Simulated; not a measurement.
**Fe: geometry relaxation (part 1 of 2)**

Fe (P6₃/mmc, 2 atoms in the cell), computed with DFT, PBEsol, PAW with the program's default frozen-core files, scalar-relativistic, spin-polarised.

Its volume is 0.40 times that of the source entry. It belongs to a series of runs on one base structure; here: shape and atoms relaxed at 0.4 of the volume. Figures and captions count atoms from 1; the log counts them from 0 in places.

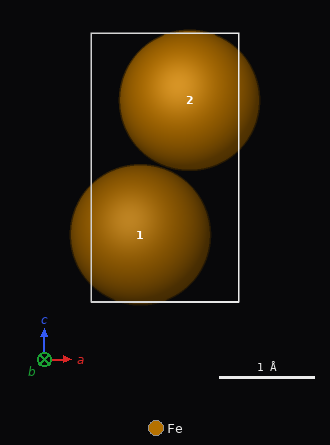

The input geometry (spheres-only view of the cell of the calculation, along the b axis; atoms are numbered from 1 in the order of the input). An atom can appear more than once, as a periodic image.

## Summary

| quantity | value |
| --- | --- |
| outcome | converged |
| space group (tolerance 0.01 Å) | P6₃/mmc (194) |
| electrons treated | 32 |
| free energy | −8862.9217 eV |
| Fermi energy | 59.497 eV |
| net moment of the cell | 0.00 μB |
| integrated absolute moment | 0.00 μB |
| pressure | 2073.07 GPa |
| final volume | 7.86 Å³ |
| largest force (length of the vector) at the end | under 0.001 eV/Å |
| final cell | a = 1.780 Å, b = 1.780 Å, c = 2.862 Å, α = 90.00°, β = 90.00°, γ = 120.00° |
| hardware | 1 thread of AMD EPYC (Zen 5), 32 GiB of memory available, shared host |
| wall time | 13 s |
| peak memory | 0.41 GiB |

## Notes

Warnings of the run: some starting moments were not kept. The cell is under a pressure of 2073 GPa at this level, so it is not at its equilibrium volume.

## Input
```yaml
crystal:
  lattice:
    - [1.7900920886, 0.0, 0.0]
    - [-0.8950460443, 1.5502652239, 0.0]
    - [0.0, 0.0, 2.8308726534]
  atoms:
    - { symbol: Fe, position: [0.3333333333, 0.6666666667, 0.25], spin: 2.5 }
    - { symbol: Fe, position: [0.6666666667, 0.3333333333, 0.75], spin: 2.5 }
magnetization:
  spin_polarized: true
kpoints:
  mp_grid: { grid: [19, 19, 11] }
scf:
  occupations: { method: fermi_dirac, width: 0.08 }
hamiltonian:
  xc: pbesol
  pseudopotentials: { kind: paw }
output:
  forces: true
  stress: true
relax:
  f_tol: 0.005
  max_steps: 30
  cell: { stress_tol: 0.75, fix: [volume] }
```

Run as:
```bash
dft run input.yaml --threads 1 --pin off --max-ram 3072MiB --backend cpu --events-out ev --progress --plain --runs-dir out
```

## What the program printed
```
Engine: dft, x86_64-unknown-linux-gnu
Pseudopotentials: kind: paw
Pseudopotential: Fe, paw, valence charge 16, recommended cutoff 420 eV (normal), Fe.paw
Functional definition: PBEsol
  exchange = pbesol_x
  correlation = pbesol_c
Crystal: 2 atoms, lattice volume = 7.856 Å³
Basis set: ecut = 420 eV, 147 PW (Γ), exchange–correlation on 24×24×40 points (8 copies of the dense FFT grid, shifted against one another)
Bands: 23, of which v1, the nominal top of the filled ones, is band 16 counted from 1 (15 counted from 0)
Symmetry: 24 space group operations
Space group: P63/mmc (ITA 194), of the structure as read, at distance tolerance 2.0e-5 Å
Magnetic group: BNS 194.263 (UNI 1493), of the structure as read, at distance tolerance 2.0e-5 Å
k-points: 240 of 3971
Non-local potential: Fe, projectors of the file, l = 0: 3, l = 1: 2, l = 2: 3, l = 3: 1
PAW form: soft (Blöchl's): semilocal exchange-correlation on the pseudo side does not see the compensation charge
PAW frozen core: Fe, regenerated for the run's functional, and the local potential with it (the file was generated under x = pbe(κ = 0.804, μ = 0.2195149727645171), c = pbe(β = 0.06672455060314922))
PAW one-centre angular grid: Fe, 590 points (default); XC on 64 Gauss nodes
Initial density: superposition of atomic densities (chi_scale 0.1, normalization cell)
Starting moments: Σ|m| = 5 μB on 2 of 2 sites
Initial wavefunctions: pseudopotential atomic-orbital guess
Functional: x = pbesol(κ = 0.804, μ = 0.12345679012345678), c = pbesol(β = 0.046)
iter 1 solved again at ethr=4.59e-4 eV; its pass at ethr=3.10e-3 eV (dr2=1.47e-1 eV) is discarded
SCF iter   1: F=—  HF=-8791.533043 eV  |F-HF|=—  |Δ(HF+E_count)|=         —  Δρ=3.55e-1 (↑3.30e-1 ↓3.55e-1)  dr2=1.47e-1  dr2_m=8.23e0  M=1.405 μB ∫|m|=1.405 μB  β_m=0.30  ethr=4.59e-4  ⟨swp⟩=1.7  Hψ=73301  notcnv=0
Mixer restart at iter 1: flushing history
preconditioner: auto → none  [metal: Δε(μ)=0.008 eV  Ē_g=22.830 eV  σ=0.080 eV  W_gap=0.02  n_scr=2 (ndim 8)  ℏωp=53.0 eV  f_vac=0.000  D(μ)=0.94/eV (n_scr^D=22)  sad-step TF]
SCF iter   2: F=—  HF=-8781.192832 eV  |F-HF|=—  |Δ(HF+E_count)|=         —  Δρ=4.52e-1 (↑3.34e-1 ↓4.52e-1)  dr2=7.00e-1  dr2_m=1.08e1  M=0.067 μB ∫|m|=0.067 μB  β_m=1.00  ethr=4.59e-4  ⟨swp⟩=7.5  Hψ=32419  notcnv=0  defer=104
Mixer restart at iter 2: flushing history
SCF iter   3: F=—  HF=-8856.202276 eV  |F-HF|=—  |Δ(HF+E_count)|=    7.50e1  Δρ=1.54e-1 (↑1.54e-1 ↓1.42e-1)  dr2=2.64e0  dr2_m=3.94e-3  M=0.007 μB ∫|m|=0.007 μB  β_m=0.30  ethr=1.56e-4  ⟨swp⟩=9.5  Hψ=53095  notcnv=0  defer=189
SCF iter   4: F=—  HF=-8858.866790 eV  |F-HF|=—  |Δ(HF+E_count)|=    2.66e0  Δρ=4.44e-2 (↑4.44e-2 ↓3.54e-2)  dr2=1.49e-1  dr2_m=2.22e-3  M=0.004 μB ∫|m|=0.004 μB  β_m=0.37  ethr=1.56e-4  ⟨swp⟩=7.3  Hψ=40311  notcnv=0  defer=906
SCF iter   5: F=—  HF=-8861.555641 eV  |F-HF|=—  |Δ(HF+E_count)|=    2.69e0  Δρ=1.58e-2 (↑1.36e-2 ↓1.58e-2)  dr2=2.14e-2  dr2_m=6.40e-4  M=0.003 μB ∫|m|=0.003 μB  β_m=0.68  ethr=1.56e-4  ⟨swp⟩=7.4  Hψ=34149  notcnv=0  defer=950
SCF iter   6: F=—  HF=-8862.870326 eV  |F-HF|=—  |Δ(HF+E_count)|=    1.31e0  Δρ=2.29e-3 (↑2.29e-3 ↓1.64e-3)  dr2=2.50e-4  dr2_m=2.07e-5  M=0.000 μB ∫|m|=0.001 μB  β_m=0.76  ethr=6.68e-5  ⟨swp⟩=2.6  Hψ=15162  notcnv=0  defer=873
SCF iter   7: F=—  HF=-8862.897079 eV  |F-HF|=—  |Δ(HF+E_count)|=   2.68e-2  Δρ=2.75e-4 (↑2.52e-4 ↓2.75e-4)  dr2=3.80e-6  dr2_m=6.97e-7  M=0.000 μB ∫|m|=0.000 μB  β_m=0.86  ethr=7.82e-7  ⟨swp⟩=4.3  Hψ=27743  notcnv=0  defer=874
SCF iter   8: F=—  HF=-8862.897597 eV  |F-HF|=—  |Δ(HF+E_count)|=   5.18e-4  Δρ=4.66e-5 (↑4.66e-5 ↓4.32e-5)  dr2=1.53e-7  dr2_m=1.82e-9  M=0.000 μB ∫|m|=0.000 μB  β_m=0.85  ethr=1.19e-8  ⟨swp⟩=4.3  Hψ=27037  notcnv=0  defer=874
SCF iter   9: F=—  HF=-8862.897609 eV  |F-HF|=—  |Δ(HF+E_count)|=   1.23e-5  Δρ=7.61e-6 (↑4.39e-6 ↓7.61e-6)  dr2=4.18e-9  dr2_m=3.66e-10  M=-0.000 μB ∫|m|=0.000 μB  β_m=0.92  ethr=4.79e-10  ⟨swp⟩=3.8  Hψ=23702  notcnv=0  defer=874
SCF iter  10: F=—  HF=-8862.897609 eV  |F-HF|=—  |Δ(HF+E_count)|=   2.44e-8  Δρ=1.17e-6 (↑1.17e-6 ↓1.11e-6)  dr2=1.61e-10  dr2_m=7.19e-13  M=-0.000 μB ∫|m|=0.000 μB  β_m=0.92  ethr=1.31e-11  ⟨swp⟩=4.5  Hψ=27405  notcnv=0  defer=874
SCF iter  11: F=-8862.897609 eV  HF=-8862.897609 eV  |F-HF|=3.64e-12  |Δ(HF+E_count)|=   1.18e-9  Δρ=1.78e-7 (↑1.75e-7 ↓1.78e-7)  dr2=3.89e-12  dr2_m=6.21e-15  M=-0.000 μB ∫|m|=0.000 μB  ethr=1.00e-12  ⟨swp⟩=4.4  Hψ=48740  notcnv=0
WARN: the starting moments were not kept: the SCF closed with an absolute magnetisation of 1.7e-8 μB, where they sum to 5 μB in size (2 sites). That is at most 0.1 of that sum. Measured as dr2_m measures the in/out step, that magnetisation stands 1.3e-16 eV from none, at or under the dr2_threshold of 1.0e-7 eV: it is no larger than a step whose dr2_m would equal this threshold. The system may hold no moment; this SCF shows only that its start led to no more than that. To try another start: raise the starting moments (crystal.atoms[].spin, magnetization.per_species, magnetization.initial_magnetization, or on a non-collinear deck that types none of these the spinor_matrix: blocks that start its atoms; where the total moment is fixed, keep their sum and leave initial_magnetization as it is; typed ones take the place of any that the run laid by itself, positive ones on a crystal's lanthanoids without a Hubbard term where scf.initial_density.shell_occupations: [] is typed) or, if the notice of its spin-set hold's release reads "site moments contracting" or "site moments show no strong build", lengthen the hold (scf.mixing.spin_hold: { on: { confirm: 4 } }). Each may lead to a state that holds a moment. A second SCF, from the converged charge density, with the starting moments and any scf.initial_density.shell_occupations laid on it anew, would have followed, and was not run: the deck does not ask for one (magnetization.retry_lost_moments is false, the default). To let it run, set magnetization.retry_lost_moments: true and run the deck again, where that key's refused combinations let it; where memory then withholds it, that run's warning says so.
SCF 1 converged in 11 iterations: F = -8862.897609 eV  dr2 = 3.89e-12
  greatest PAW one-centre occupation: 1.038 electrons in one spin orbital (limit 2), on the Fe atom at site 1 (counted from 0), in its partial waves of l = 1
relax step   1: F+E_penalty+E_count = -8862.89760894 eV  Δ(F+E_penalty+E_count) = +0.000e0 eV  max|allowed force component| = 2.498e-16 eV/Å  Δτ_max = 0.0000 Å  P = +2074.205 GPa  Ω = 7.856 Å³  fix = [volume]  reactions: volume +2074.205 GPa  (11 SCF iters, dr2 threshold 1.00e-7 eV, accepted)
Initial density: handed on by an earlier stage of this run
Starting moments: Σ|m| = 5 μB on 2 of 2 sites; this step starts from the density that it was given
Initial wavefunctions: those handed on with the density
iter 1 solved again at ethr=1.04e-7 eV; its pass at ethr=3.10e-3 eV (dr2=3.34e-5 eV) is discarded
SCF iter   1: F=—  HF=-8862.914428 eV  |F-HF|=—  |Δ(HF+E_count)|=         —  Δρ=2.50e-3 (↑1.71e-3 ↓2.50e-3)  dr2=2.71e-5  dr2_m=3.08e-4  M=0.000 μB ∫|m|=0.002 μB  β_m=0.30  ethr=1.04e-7  ⟨swp⟩=4.5  Hψ=71997  notcnv=0
preconditioner: auto → none  [metal: Δε(μ)=0.019 eV  Ē_g=44.485 eV  σ=0.080 eV  W_gap=0.06  n_scr=2 (ndim 8)  ℏωp=70.1 eV  f_vac=0.000  D(μ)=0.80/eV (n_scr^D=8)]
SCF iter   2: F=—  HF=-8862.914507 eV  |F-HF|=—  |Δ(HF+E_count)|=   7.93e-5  Δρ=1.75e-3 (↑1.24e-3 ↓1.75e-3)  dr2=1.02e-5  dr2_m=1.57e-4  M=0.000 μB ∫|m|=0.001 μB  β_m=0.65  ethr=8.47e-8  ⟨swp⟩=1.7  Hψ=14623  notcnv=0
SCF iter   3: F=—  HF=-8862.914592 eV  |F-HF|=—  |Δ(HF+E_count)|=   8.49e-5  Δρ=1.12e-4 (↑1.12e-4 ↓1.02e-4)  dr2=1.20e-6  dr2_m=1.52e-7  M=0.000 μB ∫|m|=0.000 μB  β_m=0.57  ethr=3.18e-8  ⟨swp⟩=2.4  Hψ=18501  notcnv=0
iter 4 did not close the SCF: its close was put off for a magnetic moment that had not settled (scf_convergence_deferred on its scf_iter line)
SCF iter   4: F=-8862.914592 eV  HF=-8862.914592 eV  |F-HF|=8.80e-9  |Δ(HF+E_count)|=   4.73e-7  Δρ=2.58e-5 (↑2.58e-5 ↓1.20e-5)  dr2=1.71e-8  dr2_m=2.03e-8  M=0.000 μB ∫|m|=0.000 μB  β_m=0.68  ethr=6.25e-10  ⟨swp⟩=8.2  Hψ=72506  notcnv=0
iter 5 did not close the SCF: its close was put off for a magnetic moment that had not settled (scf_convergence_deferred on its scf_iter line)
SCF iter   5: F=-8862.914592 eV  HF=-8862.914592 eV  |F-HF|=1.70e-9  |Δ(HF+E_count)|=   1.26e-8  Δρ=5.89e-6 (↑5.89e-6 ↓3.98e-6)  dr2=2.67e-10  dr2_m=1.64e-9  M=0.000 μB ∫|m|=0.000 μB  β_m=0.84  ethr=5.36e-11  ⟨swp⟩=4.5  Hψ=47502  notcnv=0
SCF iter   6: F=-8862.914592 eV  HF=-8862.914592 eV  |F-HF|=1.09e-11  |Δ(HF+E_count)|=   1.93e-9  Δρ=5.77e-7 (↑5.77e-7 ↓5.49e-7)  dr2=7.45e-12  dr2_m=1.56e-11  M=0.000 μB ∫|m|=0.000 μB  ethr=1.00e-12  ⟨swp⟩=3.0  Hψ=39768  notcnv=0
the starting moments were not kept: the SCF closed with an absolute magnetisation of 1.3e-6 μB, where they sum to 5 μB in size (2 sites). That is at most 0.1 of that sum. Measured as dr2_m measures the in/out step, that magnetisation stands 1.1e-12 eV from none, at or under the dr2_threshold of 2.0e-7 eV: it is no larger than a step whose dr2_m would equal this threshold.
SCF 2 converged in 6 iterations: F = -8862.914592 eV  dr2 = 7.45e-12
relax step   2: F+E_penalty+E_count = -8862.91459180 eV  Δ(F+E_penalty+E_count) = -1.698e-2 eV  max|allowed force component| = 5.551e-17 eV/Å  Δτ_max = 0.0000 Å  P = +2073.556 GPa  Ω = 7.856 Å³  energy of the carried Pulay correction = -1.561e-4 eV  fix = [volume]  reactions: volume +2073.556 GPa  (6 SCF iters, dr2 threshold 2.00e-7 eV, accepted)
iter 1 solved again at ethr=1.19e-7 eV; its pass at ethr=3.10e-3 eV (dr2=3.82e-5 eV) is discarded
```
